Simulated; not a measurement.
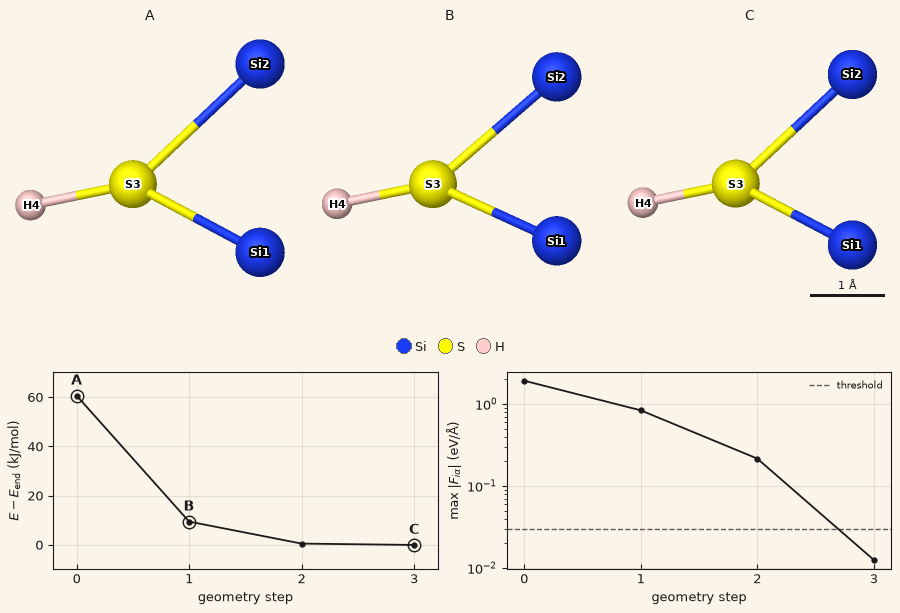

Frames of a relaxation of Si2HS (charge +1), marked on the history of the run. A ball-and-stick model, seen at a tilt.

It is one of the separated reactants of a reaction.

Method: RKS PBE-D4/def2-SVP. Settings: force threshold 0.03 eV/Å; at most 250 steps.

**Describe the path.**

Over 3 geometry steps the energy falls by 60.6 kJ/mol. Largest force component: 1.9 eV/Å at the start, 0.013 eV/Å at the end. H4 moves most after the best rigid fit: 0.19 Å. By element the largest moves are H 0.19 Å, Si 0.18 Å, S 0.04 Å. Near-neighbour distances that change, for instance: Si1–S3 2.397 → 2.187 Å, S3–H4 1.535 → 1.393 Å. Cost: 1.2 s on 2 threads of AMD EPYC 9R45 96-Core, with other jobs on the host. From step 0 to 1: Si atoms move most (0.19 Å), energy −51.1 kJ/mol. From step 1 to 3: H4 moves most (0.09 Å), energy −9.48 kJ/mol.
